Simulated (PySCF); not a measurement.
**CH₈GeOSi₂: core binding energies at several levels of theory**

How much do the core binding energies of CH₈GeOSi₂ (`C1[O][GeH2][SiH2][SiH2]1`) depend on the level of theory, and what does each level cost?

Computed with PySCF 2.14.0, with density-fitted response routines of our own, on a single molecule in the gas phase. Atoms are numbered from 0 throughout.

### Step 1. The molecule as given

13 atoms, charge 0, multiplicity 1; geometry from: GFN2-xTB. The atoms were then displaced at random by about 0.01 Å, so the start is not that level's minimum.

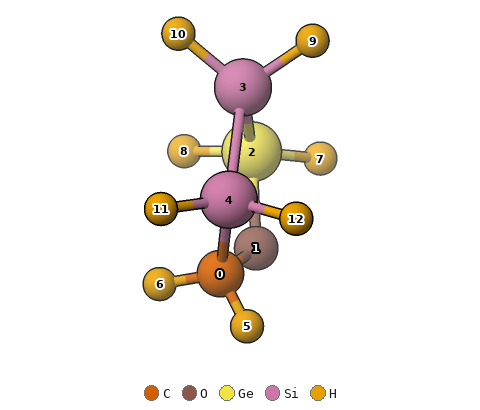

The starting geometry (carbon orange, oxygen brown, germanium yellow, silicon pink, hydrogen amber), atoms numbered; sticks join atoms by distance.

### Step 2. Geometry optimisation at PBE0-D3(BJ)/def2-SVP

What the job is given:

```
{"job": {"xc": "PBE0", "basis": "def2-SVP", "d3": "d3bj", "grid": 1, "shake": 0.01, "kind": "geom"}, "charge": 0, "multiplicity": 1}
C      0.416070    -1.539900     0.114400
O      1.376230    -0.602930     0.543570
Ge     1.415910     1.122280     0.043470
Si    -0.853620     1.455620    -0.234690
Si    -1.395750    -0.804250     0.053690
H      0.447560    -2.362370     0.791780
H      0.672360    -1.896130    -0.884560
H      2.344910     1.610370     1.170740
H      2.351380     1.168240    -1.160340
H     -1.409890     2.395150     0.773100
H     -1.168820     2.037430    -1.539080
H     -2.096690    -1.499410    -1.004910
H     -2.093830    -1.100990     1.322530
```

Started as:

```console
OMP_NUM_THREADS=1 python probes_run.py task.json out
```

One launch serves the whole session: the jobs run in the order shown.

Output:

```text
step   0  E = -2772.96412802  max force = 0.037423
step   1  E = -2772.97502647  max force = 0.008223
step   2  E = -2772.97551387  max force = 0.001749
step   3  E = -2772.97566014  max force = 0.001683
step   4  E = -2772.97587595  max force = 0.002257
step   5  E = -2772.97604031  max force = 0.002668
step   6  E = -2772.97616765  max force = 0.001788
step   7  E = -2772.97621716  max force = 0.000689
step   8  E = -2772.97623110  max force = 0.000325
optimisation converged
```

It took 80 s on 1 thread of Arm Neoverse V2, shared host; peak memory 0.55 GiB.

Step by step:

```tsv
step	energy from step 0 (eV)	largest force component (eV/Å)
0	0.0000	1.9244
1	-0.2966	0.4228
2	-0.3098	0.0899
3	-0.3138	0.0865
4	-0.3197	0.1161
5	-0.3241	0.1372
6	-0.3276	0.0919
7	-0.3290	0.0354
8	-0.3293	0.0167
```

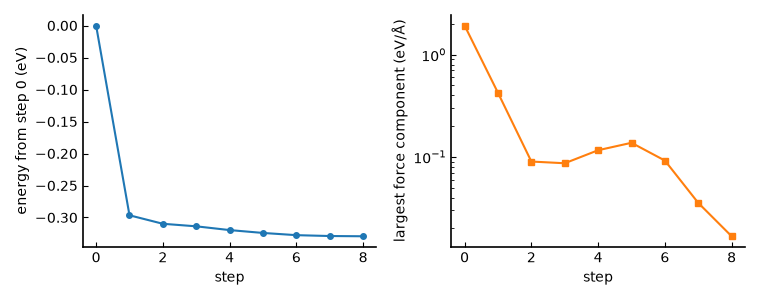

Energy and force, step by step.

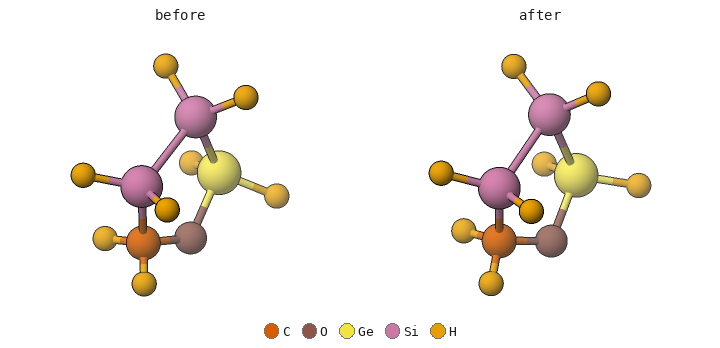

The geometry before (left) and after (right).

Close pairs (by a distance rule), those that changed most:

```tsv
bond	before (Å)	after (Å)	change (Å)
Ge2–Si3	2.311	2.395	+0.084
Si4–H11	1.447	1.496	+0.049
C0–H5	1.066	1.104	+0.038
Si3–H10	1.463	1.494	+0.031
C0–Si4	1.956	1.925	-0.031
Ge2–H8	1.525	1.546	+0.021
C0–H6	1.091	1.110	+0.019
Si4–H12	1.478	1.495	+0.017
```

The final coordinates are the input of the step that follows.

```tsv
at the end point	value
point group (found at 0.08 Å tolerance)	C1
rotational constants (GHz, main isotopes)	2.878, 1.659, 1.119
dipole moment (D)	1.11
```

### Step 3. Core holes by ΔSCF: SCAN, X2C

What the job is given:

```
{"job": {"kind": "xps"}, "charge": 0, "multiplicity": 1}
C      0.469700    -1.515670     0.072799
O      1.355664    -0.638989     0.725399
Ge     1.451461     1.060795     0.114381
Si    -0.879769     1.439596    -0.283168
Si    -1.329843    -0.832048     0.107037
H      0.508363    -2.490697     0.589410
H      0.765569    -1.711767    -0.979262
H      2.152939     1.832501     1.240762
H      2.315411     1.062319    -1.168150
H     -1.490611     2.376516     0.705726
H     -1.169556     1.895507    -1.676152
H     -2.201089    -1.482906    -0.920930
H     -1.935218    -1.019438     1.460983
```

Level: delta-SCF UKS SCAN, pcX-2 on the ionised atom, pcseg-1 elsewhere, spin-free X2C.

Output:

```text
ground state, core basis on atom 0 (C), 162 functions
  cycle   1  E = -2792.08603990  |g| = 6.50e-01
  cycle   2  E = -2791.39265077  |g| = 1.86e+00
  cycle   3  E = -2792.17200106  |g| = 1.09e-01
  cycle   4  E = -2792.17412433  |g| = 7.30e-02
  cycle   5  E = -2792.17548027  |g| = 1.87e-02
  cycle   6  E = -2792.17557389  |g| = 4.97e-03
  cycle   7  E = -2792.17557848  |g| = 1.20e-03
  cycle   8  E = -2792.17557622  |g| = 2.32e-04
  E(ground) = -2792.37534835 Eh
hole in C 1s of atom 0
  cycle   1  E = -2780.88484467  |g| = 1.51e+00
  cycle   2  E = -2778.83529795  |g| = 2.43e+00
  cycle   3  E = -2781.23130250  |g| = 6.94e-01
  cycle   4  E = -2781.34562752  |g| = 5.56e-01
  cycle   5  E = -2781.45999699  |g| = 1.05e-01
  cycle   6  E = -2781.46448855  |g| = 2.47e-02
  cycle   7  E = -2781.46489287  |g| = 9.23e-03
  cycle   8  E = -2781.46496024  |g| = 2.91e-03
  cycle   9  E = -2781.46497231  |g| = 1.58e-03
  cycle  10  E = -2781.46497243  |g| = 6.61e-04
  cycle  11  E = -2781.46497578  |g| = 2.14e-04
  E(ion) = -2781.66415180 Eh   <S^2> = 0.7737   hole on atom = 1.000   binding energy = 291.467 eV
ground state, core basis on atom 1 (O), 162 functions
  cycle   1  E = -2792.20344620  |g| = 1.01e-01
  cycle   2  E = -2792.20166589  |g| = 1.05e-01
  cycle   3  E = -2792.20293824  |g| = 6.97e-02
  cycle   4  E = -2792.20385836  |g| = 5.47e-03
  cycle   5  E = -2792.20386747  |g| = 1.28e-03
  cycle   6  E = -2792.20386319  |g| = 2.49e-04
  E(ground) = -2792.40256780 Eh
hole in O 1s of atom 1
  cycle   1  E = -2771.60659827  |g| = 2.24e+00
  cycle   2  E = -2770.69820331  |g| = 2.42e+00
  cycle   3  E = -2772.34061192  |g| = 5.16e-01
  cycle   4  E = -2772.41748022  |g| = 2.59e-01
  cycle   5  E = -2772.45826221  |g| = 7.59e-02
  cycle   6  E = -2772.46077260  |g| = 1.21e-02
  cycle   7  E = -2772.46083914  |g| = 4.69e-03
  cycle   8  E = -2772.46085738  |g| = 1.19e-03
  cycle   9  E = -2772.46085713  |g| = 3.28e-04
  E(ion) = -2772.66115836 Eh   <S^2> = 0.7636   hole on atom = 1.000   binding energy = 537.191 eV
ground state, core basis on atom 3 (Si), 173 functions
  cycle   1  E = -2792.26350159  |g| = 2.95e-01
  cycle   2  E = -2792.25937118  |g| = 1.66e-01
  cycle   3  E = -2792.25401662  |g| = 2.29e-01
  cycle   4  E = -2792.26463510  |g| = 1.05e-02
  cycle   5  E = -2792.26466425  |g| = 3.67e-03
  cycle   6  E = -2792.26466847  |g| = 6.19e-04
  cycle   7  E = -2792.26466818  |g| = 2.64e-04
  E(ground) = -2792.42289247 Eh
hole in Si 1s of atom 3
  cycle   1  E = -2723.33609371  |g| = 4.35e+00
  cycle   2  E = -2722.70651182  |g| = 2.43e+00
  cycle   3  E = -2723.09096771  |g| = 1.41e+00
  cycle   4  E = -2724.27472611  |g| = 5.81e-01
  cycle   5  E = -2724.35461644  |g| = 3.67e-01
  cycle   6  E = -2724.41845307  |g| = 5.61e-02
  cycle   7  E = -2724.41997312  |g| = 2.91e-02
  cycle   8  E = -2724.42045092  |g| = 4.62e-03
  cycle   9  E = -2724.42046424  |g| = 1.44e-03
  cycle  10  E = -2724.42046492  |g| = 5.34e-04
  cycle  11  E = -2724.42046397  |g| = 2.30e-04
  E(ion) = -2724.58615937 Eh   <S^2> = 0.7529   hole on atom = 1.000   binding energy = 1845.932 eV
hole in Si 2p of atom 3
  cycle   1  E = -2787.99434033  |g| = 1.24e+00
  cycle   2  E = -2787.53381427  |g| = 1.32e+00
  cycle   3  E = -2788.18175932  |g| = 5.29e-01
  cycle   4  E = -2788.31696510  |g| = 2.41e-01
  cycle   5  E = -2788.33526997  |g| = 9.51e-02
  cycle   6  E = -2788.34064346  |g| = 1.87e-02
  cycle   7  E = -2788.34079234  |g| = 7.20e-03
  cycle   8  E = -2788.34082371  |g| = 9.30e-04
  cycle   9  E = -2788.34082281  |g| = 4.52e-04
  E(ion) = -2788.51039149 Eh   <S^2> = 0.7527   hole on atom = 1.002   binding energy = 106.465 eV
  2p3/2 = 106.265 eV   2p1/2 = 106.888 eV
ground state, core basis on atom 4 (Si), 173 functions
  cycle   1  E = -2792.26563053  |g| = 2.86e-01
  cycle   2  E = -2792.26567670  |g| = 3.31e-02
  cycle   3  E = -2792.26559564  |g| = 3.11e-02
  cycle   4  E = -2792.26580987  |g| = 1.35e-02
  cycle   5  E = -2792.26584227  |g| = 3.15e-03
  cycle   6  E = -2792.26584473  |g| = 2.40e-04
  E(ground) = -2792.42453767 Eh
hole in Si 1s of atom 4
  cycle   1  E = -2723.34334259  |g| = 4.35e+00
  cycle   2  E = -2723.09727832  |g| = 2.28e+00
  cycle   3  E = -2723.67594649  |g| = 1.06e+00
  cycle   4  E = -2724.28755998  |g| = 5.49e-01
  cycle   5  E = -2724.37627359  |g| = 3.03e-01
  cycle   6  E = -2724.41964930  |g| = 4.09e-02
  cycle   7  E = -2724.42068117  |g| = 1.22e-02
  cycle   8  E = -2724.42076557  |g| = 5.01e-03
  cycle   9  E = -2724.42077832  |g| = 1.58e-03
  cycle  10  E = -2724.42078071  |g| = 4.52e-04
  E(ion) = -2724.58713477 Eh   <S^2> = 0.7527   hole on atom = 1.000   binding energy = 1845.950 eV
hole in Si 2p of atom 4
  cycle   1  E = -2788.00198694  |g| = 1.24e+00
  cycle   2  E = -2787.59521233  |g| = 1.29e+00
  cycle   3  E = -2788.23159343  |g| = 4.42e-01
  cycle   4  E = -2788.32053704  |g| = 2.32e-01
  cycle   5  E = -2788.33701908  |g| = 9.38e-02
  cycle   6  E = -2788.34222918  |g| = 1.06e-02
  cycle   7  E = -2788.34228205  |g| = 5.59e-03
  cycle   8  E = -2788.34230075  |g| = 1.54e-03
  cycle   9  E = -2788.34230095  |g| = 5.09e-04
  cycle  10  E = -2788.34230223  |g| = 2.51e-04
  E(ion) = -2788.51270953 Eh   <S^2> = 0.7527   hole on atom = 1.002   binding energy = 106.446 eV
  2p3/2 = 106.248 eV   2p1/2 = 106.871 eV
```

Wall time 44 s (1 thread of Arm Neoverse V2, shared host); peak memory 0.75 GiB.

The holes in one table. −ε is the ground-state orbital energy:

```tsv
hole	stands for	environment	ΔSCF (eV; 2p as the shell's mean)	−ε (eV)	⟨S²⟩
C1s on C0	C0	sp3 CH2 bonded to O and Si	291.47	274.9	0.774
O1s on O1	O1	oxygen bonded to C, Ge, in a 5-membered ring	537.19	516.5	0.764
Si1s on Si3	Si3	silicon bonded to Ge, Si, 2 H, in a 5-membered ring	1845.93	1793.4	0.753
Si2p on Si3	Si3	silicon bonded to Ge, Si, 2 H, in a 5-membered ring	106.47	96.3	0.753
Si1s on Si4	Si4	silicon bonded to C, Si, 2 H, in a 5-membered ring	1845.95	1793.3	0.753
Si2p on Si4	Si4	silicon bonded to C, Si, 2 H, in a 5-membered ring	106.46	96.1	0.753
```

With the spin-orbit splitting: Si3 2p3/2 106.27, 2p1/2 106.89 eV; Si4 2p3/2 106.25, 2p1/2 106.87 eV. The table gives each 2p level as the mean over the whole 2p shell (two parts 2p3/2, one part 2p1/2), which differs a little from the single hole in the log.

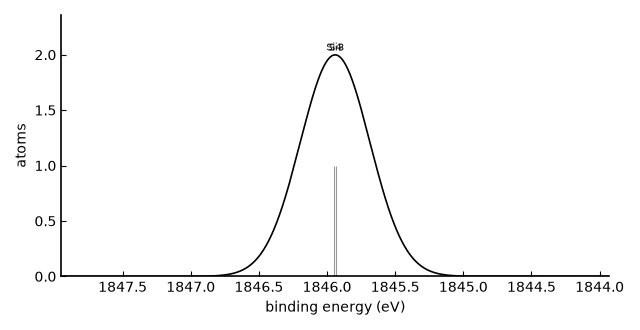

The Si1s photoelectron lines, weighted by the number of atoms. Lines are broadened to a width of 0.60 eV (Gaussian).

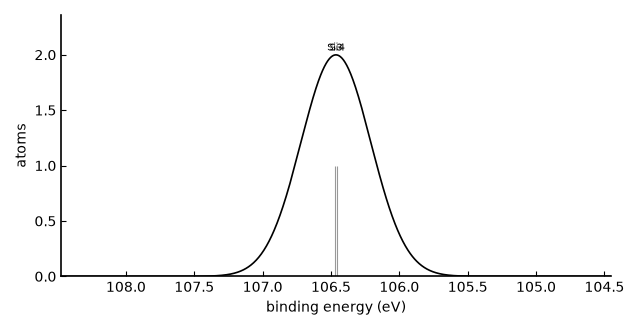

The Si2p photoelectron lines, weighted by the number of atoms. Lines are broadened to a width of 0.60 eV (Gaussian).

### Step 4. Core holes by ΔSCF: B3LYP, X2C

Settings changed since step 3:

```diff
@@ -1,2 +1,2 @@
-{"job": {"kind": "xps"}, "charge": 0, "multiplicity": 1}
+{"job": {"kind": "xps", "xc": "B3LYP"}, "charge": 0, "multiplicity": 1}
 C      0.469700    -1.515670     0.072799
```

Level: delta-SCF UKS B3LYP, pcX-2 on the ionised atom, pcseg-1 elsewhere, spin-free X2C.

Output:

```text
ground state, core basis on atom 0 (C), 162 functions
  cycle   1  E = -2792.25986729  |g| = 6.77e-01
  cycle   2  E = -2791.79897720  |g| = 1.61e+00
  cycle   3  E = -2792.35312949  |g| = 7.13e-02
  cycle   4  E = -2792.35419364  |g| = 3.65e-02
  cycle   5  E = -2792.35457240  |g| = 7.94e-03
  cycle   6  E = -2792.35459193  |g| = 1.99e-03
  cycle   7  E = -2792.35459071  |g| = 5.98e-04
  cycle   8  E = -2792.35459406  |g| = 9.06e-05
  E(ground) = -2792.35834230 Eh
hole in C 1s of atom 0
  cycle   1  E = -2781.07014266  |g| = 1.52e+00
  cycle   2  E = -2779.95210340  |g| = 2.10e+00
  cycle   3  E = -2781.59308996  |g| = 3.25e-01
  cycle   4  E = -2781.62941503  |g| = 1.86e-01
  cycle   5  E = -2781.64179595  |g| = 7.62e-02
  cycle   6  E = -2781.64396180  |g| = 7.65e-03
  cycle   7  E = -2781.64399952  |g| = 2.56e-03
  cycle   8  E = -2781.64400394  |g| = 9.75e-04
  cycle   9  E = -2781.64400374  |g| = 3.18e-04
  E(ion) = -2781.64797811 Eh   <S^2> = 0.7617   hole on atom = 1.000   binding energy = 291.444 eV
ground state, core basis on atom 1 (O), 162 functions
  cycle   1  E = -2792.38231585  |g| = 7.16e-02
  cycle   2  E = -2792.38176128  |g| = 6.63e-02
  cycle   3  E = -2792.38225749  |g| = 4.00e-02
  cycle   4  E = -2792.38253338  |g| = 4.47e-03
  cycle   5  E = -2792.38253657  |g| = 6.99e-04
  cycle   6  E = -2792.38253687  |g| = 1.45e-04
  E(ground) = -2792.38692713 Eh
hole in O 1s of atom 1
  cycle   1  E = -2771.80246076  |g| = 2.25e+00
  cycle   2  E = -2771.19941234  |g| = 2.32e+00
  cycle   3  E = -2772.60176585  |g| = 3.63e-01
  cycle   4  E = -2772.64232936  |g| = 1.17e-01
  cycle   5  E = -2772.64956370  |g| = 3.81e-02
  cycle   6  E = -2772.65026655  |g| = 5.31e-03
  cycle   7  E = -2772.65028201  |g| = 1.65e-03
  cycle   8  E = -2772.65028633  |g| = 4.21e-04
  E(ion) = -2772.65509911 Eh   <S^2> = 0.7578   hole on atom = 1.000   binding energy = 536.930 eV
ground state, core basis on atom 3 (Si), 173 functions
  cycle   1  E = -2792.41571327  |g| = 1.68e-01
  cycle   2  E = -2792.41476439  |g| = 8.95e-02
  cycle   3  E = -2792.41429004  |g| = 9.90e-02
  cycle   4  E = -2792.41619328  |g| = 7.89e-03
  cycle   5  E = -2792.41620364  |g| = 1.15e-03
  cycle   6  E = -2792.41620153  |g| = 1.38e-04
  E(ground) = -2792.41962242 Eh
hole in Si 1s of atom 3
  cycle   1  E = -2723.52668825  |g| = 4.39e+00
  cycle   2  E = -2723.63109068  |g| = 2.12e+00
  cycle   3  E = -2724.20641155  |g| = 8.26e-01
  cycle   4  E = -2724.50999155  |g| = 5.04e-01
  cycle   5  E = -2724.61116308  |g| = 2.10e-01
  cycle   6  E = -2724.63119178  |g| = 2.30e-02
  cycle   7  E = -2724.63142421  |g| = 1.42e-02
  cycle   8  E = -2724.63153306  |g| = 1.22e-03
  cycle   9  E = -2724.63153358  |g| = 3.72e-04
  E(ion) = -2724.63497058 Eh   <S^2> = 0.7520   hole on atom = 1.000   binding energy = 1844.514 eV
hole in Si 2p of atom 3
  cycle   1  E = -2788.15360409  |g| = 1.23e+00
  cycle   2  E = -2787.98982284  |g| = 1.13e+00
  cycle   3  E = -2788.44865150  |g| = 3.20e-01
  cycle   4  E = -2788.49230791  |g| = 1.85e-01
  cycle   5  E = -2788.50454979  |g| = 5.38e-02
  cycle   6  E = -2788.50615874  |g| = 9.94e-03
  cycle   7  E = -2788.50620908  |g| = 1.71e-03
  cycle   8  E = -2788.50621122  |g| = 4.96e-04
  E(ion) = -2788.50962578 Eh   <S^2> = 0.7536   hole on atom = 1.002   binding energy = 106.396 eV
  2p3/2 = 106.173 eV   2p1/2 = 106.791 eV
ground state, core basis on atom 4 (Si), 173 functions
  cycle   1  E = -2792.41768347  |g| = 1.62e-01
  cycle   2  E = -2792.41775159  |g| = 3.17e-02
  cycle   3  E = -2792.41777561  |g| = 2.10e-02
  cycle   4  E = -2792.41784765  |g| = 8.24e-03
  cycle   5  E = -2792.41786425  |g| = 1.51e-03
  cycle   6  E = -2792.41786351  |g| = 1.30e-04
  E(ground) = -2792.42169706 Eh
hole in Si 1s of atom 4
  cycle   1  E = -2723.53372744  |g| = 4.39e+00
  cycle   2  E = -2723.64897319  |g| = 2.12e+00
  cycle   3  E = -2724.26209600  |g| = 7.88e-01
  cycle   4  E = -2724.55207208  |g| = 4.18e-01
  cycle   5  E = -2724.61474882  |g| = 1.92e-01
  cycle   6  E = -2724.63116195  |g| = 1.52e-02
  cycle   7  E = -2724.63131841  |g| = 3.27e-03
  cycle   8  E = -2724.63132408  |g| = 7.46e-04
  cycle   9  E = -2724.63132498  |g| = 2.48e-04
  E(ion) = -2724.63515781 Eh   <S^2> = 0.7520   hole on atom = 1.000   binding energy = 1844.566 eV
hole in Si 2p of atom 4
  cycle   1  E = -2788.16191231  |g| = 1.23e+00
  cycle   2  E = -2788.01776069  |g| = 1.12e+00
  cycle   3  E = -2788.46295502  |g| = 2.82e-01
  cycle   4  E = -2788.49670952  |g| = 1.65e-01
  cycle   5  E = -2788.50569229  |g| = 5.36e-02
  cycle   6  E = -2788.50727415  |g| = 3.65e-03
  cycle   7  E = -2788.50728414  |g| = 1.38e-03
  cycle   8  E = -2788.50728299  |g| = 5.77e-04
  cycle   9  E = -2788.50728398  |g| = 1.92e-04
  E(ion) = -2788.51116032 Eh   <S^2> = 0.7526   hole on atom = 1.002   binding energy = 106.411 eV
  2p3/2 = 106.217 eV   2p1/2 = 106.836 eV
```

Wall time 67 s (1 thread of Arm Neoverse V2, shared host); peak memory 0.8 GiB.

Binding energies by hole, beside the orbital energy of the ground state; the difference holds orbital relaxation and, for a density functional, its self-interaction error:

```tsv
hole	stands for	environment	ΔSCF (eV; 2p as the shell's mean)	−ε (eV)	⟨S²⟩
C1s on C0	C0	sp3 CH2 bonded to O and Si	291.44	278.2	0.762
O1s on O1	O1	oxygen bonded to C, Ge, in a 5-membered ring	536.93	520.6	0.758
Si1s on Si3	Si3	silicon bonded to Ge, Si, 2 H, in a 5-membered ring	1844.51	1802.9	0.752
Si2p on Si3	Si3	silicon bonded to Ge, Si, 2 H, in a 5-membered ring	106.38	98.9	0.754
Si1s on Si4	Si4	silicon bonded to C, Si, 2 H, in a 5-membered ring	1844.57	1802.8	0.752
Si2p on Si4	Si4	silicon bonded to C, Si, 2 H, in a 5-membered ring	106.42	98.7	0.753
```

With the spin-orbit splitting: Si3 2p3/2 106.17, 2p1/2 106.79 eV; Si4 2p3/2 106.22, 2p1/2 106.84 eV. The table gives each 2p level as the mean over the whole 2p shell (two parts 2p3/2, one part 2p1/2), which differs a little from the single hole in the log.

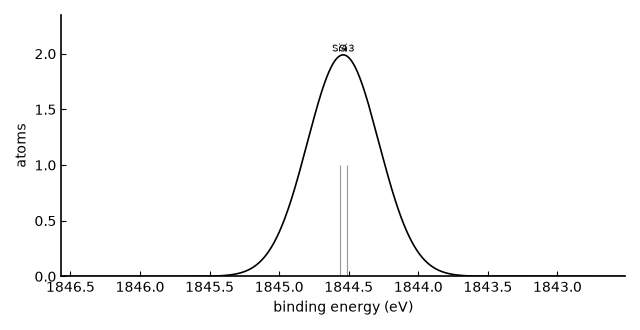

The Si1s photoelectron lines, weighted by the number of atoms. Lines are broadened to a width of 0.60 eV (Gaussian).

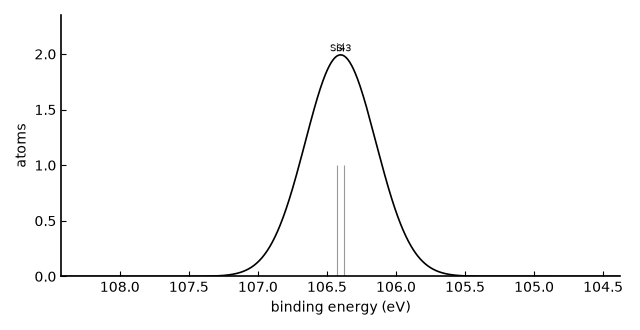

The Si2p photoelectron lines, weighted by the number of atoms. Lines are broadened to a width of 0.60 eV (Gaussian).

(Continued in part 2 of 4.)
